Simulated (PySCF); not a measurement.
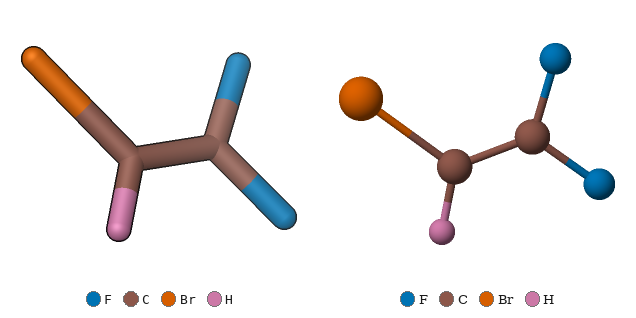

The same structure drawn twice, from different directions.

Computed geometry: GFN2-xTB optimisation. No frequency run is at hand to confirm it as a minimum.

Which formula does it have?

Answer. C₂HBrF₂, 6 atoms: 2 carbon, 1 hydrogen, 1 bromine and 2 fluorine.

Give a SMILES string for it.

Answer. FC(F)=CBr

Name some functional groups or characteristic bonds that it holds.

Answer. Among them: alkene, C–F bond, C–Br bond.

Which point group does it belong to?

Answer. Cs.

The parts below concern this one geometry. Atoms keep their numbers from picture to picture.

### Electronic properties

No frequency run is at hand to confirm it as a minimum. Method: PBE0/pcSseg-1, gas phase (PySCF 2.14.0).

Estimate the dipole moment.

Answer. 0.94 D.

Give the LUMO energy (Kohn–Sham orbital) at this level.

Answer. −0.21 eV.

Give the HOMO energy (Kohn–Sham orbital) at this level.

Answer. −7.46 eV.

### NMR shielding

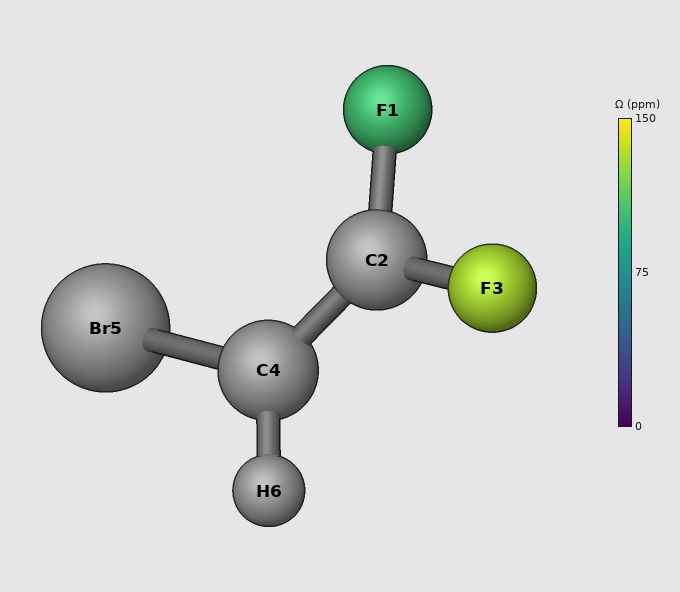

The F atoms are coloured by the span of their shielding tensor. No frequency run is at hand to confirm it as a minimum. Level of theory: GIAO PBE0/pcSseg-1 NMR shielding, non-relativistic, gas phase (PySCF 2.14.0). Principal shieldings σ11 ≤ σ22 ≤ σ33, span Ω = σ33 − σ11, skew κ = 3(σiso − σ22)/Ω.

Which F atom has the most anisotropic shielding?

Answer. F3, with a span of 131 ppm.

Give the shielding tensors of the F atoms.

| atom | σ11 | σ22 | σ33 | σiso | Ω | κ |
| --- | --- | --- | --- | --- | --- | --- |
| F1 | 192.4 | 262.9 | 297.3 | 250.8 | 104.9 | −0.34 |
| F3 | 185.2 | 243.4 | 316.3 | 248.3 | 131.1 | 0.11 |

Shieldings and span in ppm.

### Quadrupole coupling

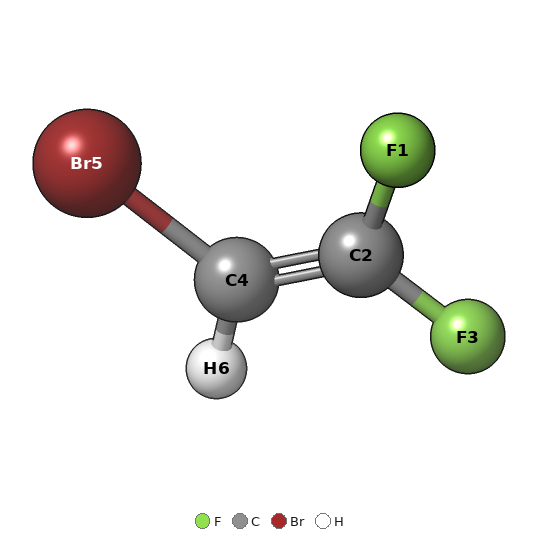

No frequency run is at hand to confirm it as a minimum. Electric field gradients from the ground-state density, B3LYP/pcJ-1 (pcSseg-1 on Br) (PySCF 2.14.0), non-relativistic apart from any core potentials.

Give the largest field-gradient component, the quadrupole coupling constant and the asymmetry for 79Br at Br5 (Q = 313 mb), 2H at H6 (Q = 2.86 mb).

```csv
atom,V_zz (a.u.),e²qQ/h (MHz),η
Br5,8.680,638.4,0.05
H6,0.320,0.215,0.13
```

The geometry is semi-empirical. Around Br such bond lengths and angles can be off by a tenth of an ångström or more and by several degrees, and values that hang on the shape move with them.

Timing: of two timed runs behind this (inputs of 6 atoms), the shorter took 7.3 s of wall time and the longer 18 s, on one thread (processor not recorded). For example: PBE0/pcSseg-1 NMR shielding, 7.3 s.
